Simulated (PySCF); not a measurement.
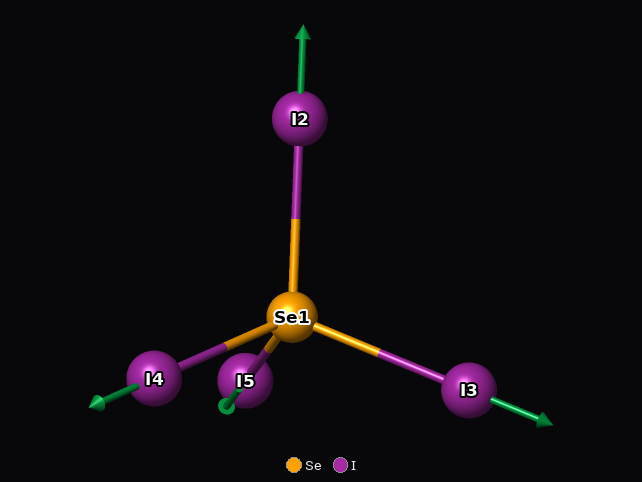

The arrows show one normal mode. Harmonic vibrations computed with RKS-based B3LYP, Se def2-SVP, I def2-SVP with ECP28; scalar-relativistic core potentials; density fitting (PySCF 2.14.0) at a stationary point of the same level.

Describe the motion.

Answer. Mostly in-phase stretching of 4 I–Se bonds.

At what wavenumber does it lie?

Answer. 129 cm⁻¹, symmetry a1 in Td, infrared intensity 0.0 km/mol; it is mode 6 of 9 counted from the lowest.

Its softest mode lies under 30 cm⁻¹, so another, bent or twisted shape can't be ruled out.

Cost: the PySCF run behind this (5 atoms in its input) took 52 s on 4 threads of Arm Neoverse V2. The host was shared, so the time is rough.
